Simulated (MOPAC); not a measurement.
## Run report: C₂H₆GeOS, frequency calculation (part 1 of 3)

C₂H₆GeOS, computed with PM6, closed shell (MOPAC 23.2.5).

The geometry was optimised with PM6.

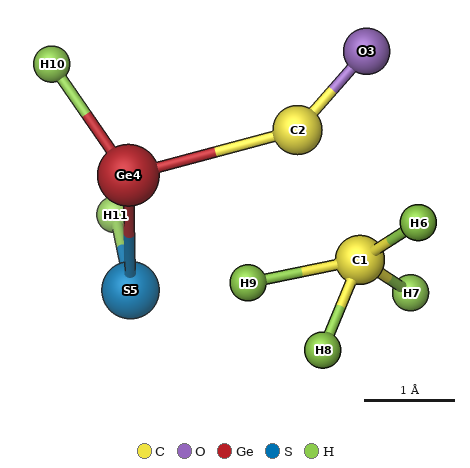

The input geometry (ball-and-stick view, seen at a tilt; atoms are numbered from 1 in the order of the input). Sticks mark near contacts. Bond lengths as drawn: C–Ge 1.96 Å, C–H 1.09 to 1.30 Å, C–O 1.17 Å, Ge–H 1.51 Å, Ge–S 2.18 Å and H–S 1.35 Å.

Input file (calc.mop)
```
FORCE PM6 AUX(PRECISION=9) THREADS=1
frequencies of C2H6GeOS

C     -0.211819 +1    -1.232218 +1     1.352358 +1
C      0.925524 +1    -0.629267 +1     0.121240 +1
O      1.676921 +1    -1.460404 +1    -0.213306 +1
Ge     0.520974 +1     1.292209 +1     0.091620 +1
S     -1.293110 +1     1.386386 +1    -1.113307 +1
H      0.397182 +1    -1.922987 +1     1.931823 +1
H     -0.896094 +1    -1.755902 +1     0.676810 +1
H     -0.969379 +1    -0.752356 +1     2.109455 +1
H     -0.270618 +1     0.026386 +1     1.668850 +1
H      1.709112 +1     2.058023 +1    -0.437389 +1
H     -0.855017 +1     1.516510 +1    -2.384898 +1
```

Launched with:
```bash
mopac calc.mop
```

The program's output
```
MOPAC v23.2.5
PM6 CALCULATION RESULTS

 *  PM6        - The PM6 Hamiltonian to be used
 *  FORCE      - FORCE CALCULATION SPECIFIED
 *  THREADS=1  - MULTI-THREADING NOT USED
 *  AUX        - OUTPUT AUXILIARY INFORMATION
FORCE PM6 AUX(PRECISION=9) THREADS=1
 frequencies of C2H6GeOS

   ATOM   CHEMICAL          X               Y               Z
  NUMBER   SYMBOL      (ANGSTROMS)     (ANGSTROMS)     (ANGSTROMS)

     1       C         -0.21181900  *  -1.23221800  *   1.35235800  *
     2       C          0.92552400  *  -0.62926700  *   0.12124000  *
     3       O          1.67692100  *  -1.46040400  *  -0.21330600  *
     4      Ge          0.52097400  *   1.29220900  *   0.09162000  *
     5       S         -1.29311000  *   1.38638600  *  -1.11330700  *
     6       H          0.39718200  *  -1.92298700  *   1.93182300  *
     7       H         -0.89609400  *  -1.75590200  *   0.67681000  *
     8       H         -0.96937900  *  -0.75235600  *   2.10945500  *
     9       H         -0.27061800  *   0.02638600  *   1.66885000  *
    10       H          1.70911200  *   2.05802300  *  -0.43738900  *
    11       H         -0.85501700  *   1.51651000  *  -2.38489800  *

          CARTESIAN COORDINATES

    NO.       ATOM           X           Y           Z

     1         C         -0.2118     -1.2322      1.3524
     2         C          0.9255     -0.6293      0.1212
     3         O          1.6769     -1.4604     -0.2133
     4        Ge          0.5210      1.2922      0.0916
     5         S         -1.2931      1.3864     -1.1133
     6         H          0.3972     -1.9230      1.9318
     7         H         -0.8961     -1.7559      0.6768
     8         H         -0.9694     -0.7524      2.1095
     9         H         -0.2706      0.0264      1.6689
    10         H          1.7091      2.0580     -0.4374
    11         H         -0.8550      1.5165     -2.3849

           Empirical Formula: C2 H6 O Ge S  =    11 atoms

      MOLECULAR POINT GROUP   :   C1

      RHF CALCULATION, NO. OF DOUBLY OCCUPIED LEVELS = 15

          HEAT OF FORMATION =      25.962946 KCALS/MOLE

          CARTESIAN COORDINATE DERIVATIVES

   NUMBER  ATOM         X            Y            Z

     1       C      0.017053    -0.004740    -0.020697
     2       C      0.073901    -0.008624    -0.025792
     3       O     -0.060854    -0.008326     0.023917
     4      Ge     -0.048135    -0.010659     0.036122
     5       S      0.005882     0.029991    -0.037998
     6       H      0.002137     0.046619    -0.009375
     7       H      0.000333    -0.003014     0.003044
     8       H     -0.024391    -0.022762     0.014681
     9       H     -0.000658    -0.002782     0.012989
    10       H      0.029108    -0.007917    -0.001264
    11       H      0.005624    -0.007785     0.004373

 DIPOLE           X         Y         Z       TOTAL
 POINT-CHG.    -3.175     1.074    -1.125     3.536
 HYBRID         0.501     1.055     0.854     1.446
 SUM           -2.674     2.129    -0.272     3.429

          GRADIENT NORM =   0.14904

          MOLECULAR WEIGHT =  150.72

          ROTATIONAL CONSTANTS IN CM(-1)

          A =    0.12180809   B =    0.05304852   C =    0.04725056

           PRINCIPAL MOMENTS OF INERTIA IN UNITS OF 10**(-40)*GRAM-CM**2

          A =      229.8103   B =      527.6820   C =      592.4321

          ORIENTATION OF MOLECULE IN FORCE CALCULATION

    NO.       ATOM         X         Y         Z

     1          C      -1.8750    1.4208   -0.2488
     2          C      -0.0937    1.4208   -0.2488
     3          O       0.3359    2.5083   -0.2488
     4         Ge       0.3188   -0.4812   -0.5118
     5          S       0.0252   -1.3198    1.4787
     6          H      -2.1204    2.2882   -0.8580
     7          H      -2.0222    1.6142    0.8188
     8          H      -2.7195    0.6314   -0.4512
     9          H      -1.7052    0.2538   -0.7939
    10          H       1.7024   -0.6294   -1.0965
    11          H       1.2279   -1.2006    2.0830

    FIRST DERIVATIVES WILL BE USED IN THE CALCULATION OF SECOND DERIVATIVES

          ESTIMATED TIME TO COMPLETE CALCULATION =        0.77 SECONDS

    FOR POINT-GROUP C1   THERE ARE   1 UNIQUE SYMMETRY FUNCTIONS.

 STEP:   1 TIME =     0.01 SECS, INTEGRAL =      0.01 TIME LEFT: 172799.98
 STEP:   2 TIME =     0.01 SECS, INTEGRAL =      0.02 TIME LEFT: 172799.96
 STEP:   3 TIME =     0.01 SECS, INTEGRAL =      0.04 TIME LEFT: 172799.95
 STEP:   4 TIME =     0.01 SECS, INTEGRAL =      0.05 TIME LEFT: 172799.94
 STEP:   5 TIME =     0.01 SECS, INTEGRAL =      0.06 TIME LEFT: 172799.93
 STEP:   6 TIME =     0.01 SECS, INTEGRAL =      0.07 TIME LEFT: 172799.92
 STEP:   7 TIME =     0.01 SECS, INTEGRAL =      0.08 TIME LEFT: 172799.91
 STEP:   8 TIME =     0.01 SECS, INTEGRAL =      0.09 TIME LEFT: 172799.90
 STEP:   9 TIME =     0.01 SECS, INTEGRAL =      0.10 TIME LEFT: 172799.89
 STEP:  10 TIME =     0.01 SECS, INTEGRAL =      0.11 TIME LEFT: 172799.88
 STEP:  11 TIME =     0.01 SECS, INTEGRAL =      0.12 TIME LEFT: 172799.87
 STEP:  12 TIME =     0.01 SECS, INTEGRAL =      0.13 TIME LEFT: 172799.86
 STEP:  13 TIME =     0.01 SECS, INTEGRAL =      0.14 TIME LEFT: 172799.85
 STEP:  14 TIME =     0.01 SECS, INTEGRAL =      0.15 TIME LEFT: 172799.84
 STEP:  15 TIME =     0.01 SECS, INTEGRAL =      0.16 TIME LEFT: 172799.83
 STEP:  16 TIME =     0.01 SECS, INTEGRAL =      0.17 TIME LEFT: 172799.82
 STEP:  17 TIME =     0.01 SECS, INTEGRAL =      0.18 TIME LEFT: 172799.81
 STEP:  18 TIME =     0.01 SECS, INTEGRAL =      0.19 TIME LEFT: 172799.80
 STEP:  19 TIME =     0.01 SECS, INTEGRAL =      0.20 TIME LEFT: 172799.79
 STEP:  20 TIME =     0.01 SECS, INTEGRAL =      0.21 TIME LEFT: 172799.78
 STEP:  21 TIME =     0.01 SECS, INTEGRAL =      0.21 TIME LEFT: 172799.77
 STEP:  22 TIME =     0.01 SECS, INTEGRAL =      0.23 TIME LEFT: 172799.76
 STEP:  23 TIME =     0.01 SECS, INTEGRAL =      0.23 TIME LEFT: 172799.75
 STEP:  24 TIME =     0.01 SECS, INTEGRAL =      0.24 TIME LEFT: 172799.75
 STEP:  25 TIME =     0.01 SECS, INTEGRAL =      0.25 TIME LEFT: 172799.73
 STEP:  26 TIME =     0.01 SECS, INTEGRAL =      0.27 TIME LEFT: 172799.72
 STEP:  27 TIME =     0.01 SECS, INTEGRAL =      0.28 TIME LEFT: 172799.71
 STEP:  28 TIME =     0.01 SECS, INTEGRAL =      0.29 TIME LEFT: 172799.70
 STEP:  29 TIME =     0.01 SECS, INTEGRAL =      0.30 TIME LEFT: 172799.69
 STEP:  30 TIME =     0.01 SECS, INTEGRAL =      0.31 TIME LEFT: 172799.68
 STEP:  31 TIME =     0.01 SECS, INTEGRAL =      0.32 TIME LEFT: 172799.66
 STEP:  32 TIME =     0.02 SECS, INTEGRAL =      0.34 TIME LEFT: 172799.65
 STEP:  33 TIME =     0.01 SECS, INTEGRAL =      0.35 TIME LEFT: 172799.64

(To convert to Hartree/Bohr^2, multiply by (10^(-21) x N x a0^2)/(4.184 x 627.51) =  0.0642)

           FORCE MATRIX IN MILLIDYNES/ANGSTROM

                  C  1       C  2       O  3      Ge  4       S  5       H  6
 ------------------------------------------------------------------------------
     C    1   8.850202
     C    2   1.558573  15.884864
     O    3   1.339722  14.205214  15.144282
    Ge    4   0.669279   1.632040   0.435913   5.187443
     S    5   0.080281   0.278362   0.051534   2.033931   5.093018
     H    6   3.591974   0.499731   0.085354   0.043475   0.009962   4.189734
     H    7   3.542747   0.560347   0.089664   0.085355   0.011876   0.393944
     H    8   3.063653   0.278921   0.116234   0.086193   0.013629   0.366278
     H    9   1.663223   1.192599   0.223103   0.505745   0.113286   0.207248
     H   10   0.132505   0.181730   0.040229   2.928915   0.260357   0.006650
     H   11   0.027570   0.067915   0.018295   0.265889   4.111231   0.003123

                  H  7       H  8       H  9       H 10       H 11
 ------------------------------------------------------------------
     H    7   4.127865
     H    8   0.390525   3.689035
     H    9   0.198178   1.493443   1.888217
     H   10   0.011088   0.023658   0.097423   3.113299
     H   11   0.006293   0.009266   0.028104   0.024818   4.167122

          HEAT OF FORMATION =      25.962946 KCALS/MOLE

          ZERO POINT ENERGY      39.730 KCAL/MOL

         NOTE: SYSTEM IS NOT A GROUND STATE, THEREFORE ZERO POINT
         ENERGY IS NOT MEANINGFULL. ZERO POINT ENERGY PRINTED
         DOES NOT INCLUDE THE  1 IMAGINARY FREQUENCIES

           NORMAL COORDINATE ANALYSIS (Total motion = 1 Angstrom)

   Root No.       1         2         3         4         5         6         7         8

                 1 A       2 A       3 A       4 A       5 A       6 A       7 A       8 A

                -744.8      25.5      81.1     205.3     228.6     280.6     321.2     370.0

           1    0.0828   -0.0142    0.0109   -0.0082    0.0016    0.0376   -0.0242    0.0097
           2    0.0138    0.0283   -0.0588    0.0215    0.0095   -0.0658   -0.1062   -0.0058
           3    0.0121   -0.1057    0.0669   -0.0019    0.0035   -0.0110   -0.0279   -0.0113
           4   -0.0742    0.0019    0.0052   -0.0116   -0.0108    0.0820    0.0214   -0.0126
           5    0.0068    0.0003   -0.0350   -0.0060   -0.0073    0.0427   -0.0486    0.0137
           6   -0.0061    0.0124    0.0173   -0.0044   -0.0050   -0.0293    0.0102    0.0385
           7    0.0073    0.0120   -0.0046    0.0005    0.0106   -0.0149    0.0894    0.0179
           8   -0.0066   -0.0056   -0.0311   -0.0105   -0.0148    0.0786   -0.0822    0.0045
           9    0.0033    0.0935    0.1081    0.0115   -0.0017    0.0177   -0.0036   -0.0123
          10   -0.0055   -0.0257    0.0160    0.0048   -0.0034   -0.0179   -0.0193   -0.0058
          11    0.0053   -0.0117   -0.0272   -0.0007    0.0014   -0.0045    0.0447    0.0093
          12    0.0004   -0.0052   -0.0474   -0.0016    0.0004    0.0011    0.0126   -0.0349
          13    0.0002    0.0558   -0.0401    0.0001    0.0090   -0.0011    0.0031   -0.0023
          14   -0.0014    0.0143    0.1174   -0.0070   -0.0107   -0.0132    0.0100   -0.0277
          15    0.0015    0.0178    0.0125   -0.0060   -0.0021    0.0024   -0.0162    0.0648
          16   -0.0303    0.0574   -0.0226   -0.0104    0.0088   -0.0127   -0.0603   -0.0557
          17   -0.0297    0.0219   -0.0413   -0.0834    0.0871   -0.0957   -0.1375   -0.0323
          18   -0.0127   -0.1423    0.1056   -0.1509    0.1093   -0.0256   -0.0493   -0.0207
          19   -0.0857   -0.0753    0.0374    0.0077   -0.0119    0.0940    0.0282    0.0158
          20    0.0214    0.0554   -0.1002    0.2128   -0.1246   -0.0431   -0.0806    0.0135
          21   -0.0091   -0.1210    0.0794   -0.0343    0.0273   -0.0093   -0.0242   -0.0097
          22    0.2443   -0.0196    0.0130   -0.0156   -0.0102    0.0601   -0.0168    0.0542
          23   -0.1731    0.0562   -0.0666   -0.0226    0.0469   -0.0960   -0.1434   -0.0919
          24   -0.1075   -0.1574    0.0698    0.1864   -0.1271    0.0861    0.1185    0.1146
          25    0.0908    0.0144   -0.0032   -0.0451   -0.0128    0.0834   -0.0132    0.0222
          26   -0.2529    0.0114   -0.0395   -0.0383    0.0453   -0.0423   -0.0426    0.0390
          27   -0.0003   -0.0542    0.0192    0.1271   -0.0808   -0.0189   -0.0786   -0.1102
          28   -0.0464   -0.0391    0.0312    0.0018    0.0134   -0.0474   -0.0496    0.1794
          29   -0.0477   -0.0058   -0.0408    0.0131    0.0252   -0.0944    0.0006    0.1162
          30   -0.0669   -0.0411   -0.0046   -0.0103    0.0305   -0.0450   -0.0534    0.3545
          31    0.0023    0.0911   -0.0490   -0.0608   -0.0917   -0.0436    0.0156    0.0311
          32    0.0054   -0.0059    0.1222    0.1725    0.3697    0.1392    0.0135   -0.0026
          33   -0.0021   -0.0485    0.0295    0.0793    0.1232    0.0562   -0.0406   -0.0069

   Root No.       9        10        11        12        13        14        15        16

                 9 A      10 A      11 A      12 A      13 A      14 A      15 A      16 A

                 394.6     430.2     476.7     512.7     595.7     718.8     748.2     947.8

           1   -0.0139    0.0235   -0.0741    0.0474    0.0353    0.0148   -0.0266   -0.0137
           2   -0.0248    0.0074   -0.0119   -0.0173   -0.0172   -0.0153    0.0386    0.0057
           3    0.0151   -0.0197    0.0198    0.0090   -0.0067   -0.0136    0.0179   -0.0276
           4    0.0331    0.0001   -0.0262    0.0078   -0.0005   -0.0320    0.0679   -0.0082
           5   -0.0031    0.0075    0.0694   -0.0195   -0.0018    0.0160   -0.0429   -0.0032
           6    0.0699    0.1267   -0.0342   -0.0383   -0.0112    0.0188   -0.0223    0.0174
           7    0.0030   -0.0098    0.0741   -0.0185   -0.0018    0.0093   -0.0245   -0.0069
           8    0.0068    0.0148    0.0307   -0.0081    0.0000    0.0040   -0.0184   -0.0129
           9   -0.0278   -0.0359    0.0084    0.0101    0.0016   -0.0033    0.0025   -0.0009
          10   -0.0020   -0.0078    0.0005   -0.0112   -0.0034   -0.0037   -0.0049   -0.0009
          11    0.0042   -0.0209   -0.0178    0.0022   -0.0017    0.0007    0.0044    0.0012
          12   -0.0102    0.0136    0.0063    0.0104   -0.0025   -0.0032    0.0000   -0.0001
          13   -0.0036    0.0087    0.0030    0.0073   -0.0029    0.0170    0.0068   -0.0004
          14   -0.0012    0.0278    0.0062    0.0101   -0.0022    0.0066    0.0035    0.0005
          15    0.0078   -0.0505   -0.0184   -0.0267    0.0129   -0.0090   -0.0039   -0.0014
          16    0.1302   -0.0234   -0.1291    0.1143    0.0567    0.0278   -0.0843   -0.1617
          17   -0.0428   -0.0159   -0.0421   -0.0139   -0.0023    0.0050    0.0087    0.0233
          18   -0.0713   -0.0306    0.0081   -0.0248    0.0004    0.0032    0.0172    0.0660
          19   -0.1309   -0.0082   -0.1052    0.0365    0.0640    0.0477   -0.1017    0.3449
          20    0.0296    0.0221   -0.0244    0.0169   -0.0261   -0.0423    0.0524    0.0208
          21   -0.0227   -0.0222    0.0091    0.0022    0.0033    0.0050   -0.0108    0.0271
          22   -0.0355    0.0914    0.0117   -0.0420   -0.0332   -0.0611    0.1391    0.0314
          23    0.0700   -0.1042   -0.0790    0.0854    0.0508    0.0565   -0.1416    0.0778
          24   -0.2019    0.1224   -0.0809   -0.0548    0.0038    0.0340   -0.0618   -0.0593
          25    0.0471    0.0641    0.0570   -0.0635   -0.0499   -0.0680    0.1232    0.2280
          26   -0.1229    0.0915   -0.0676   -0.0735   -0.0218   -0.0018    0.0111   -0.0630
          27    0.2146   -0.1818    0.0999    0.1115    0.0257    0.0013   -0.0261    0.1466
          28   -0.0109    0.0399    0.0665    0.1366   -0.0326    0.0108    0.0293    0.0069
          29   -0.0150    0.1498    0.1485    0.0761    0.4892   -0.1565    0.0641    0.0059
          30   -0.0252    0.0671    0.1115    0.3144   -0.1992    0.0654    0.0525    0.0158
          31   -0.0164   -0.0015   -0.0141    0.0288   -0.0534   -0.1744   -0.0714    0.0005
          32    0.0423    0.0669   -0.0212   -0.0047   -0.0736   -0.1981   -0.0839    0.0084
          33    0.0243   -0.0354    0.0206   -0.0643    0.1224    0.3986    0.1634   -0.0039

   Root No.      17        18        19        20        21        22        23        24

                17 A      18 A      19 A      20 A      21 A      22 A      23 A      24 A

                 991.9    1161.5    1229.2    1253.2    1737.7    1930.8    2300.7    2680.3
```

Cost: the MOPAC run behind this (11 atoms in its input) took 0.44 s of wall time on one thread of Arm Neoverse N1. The host was shared with other jobs.
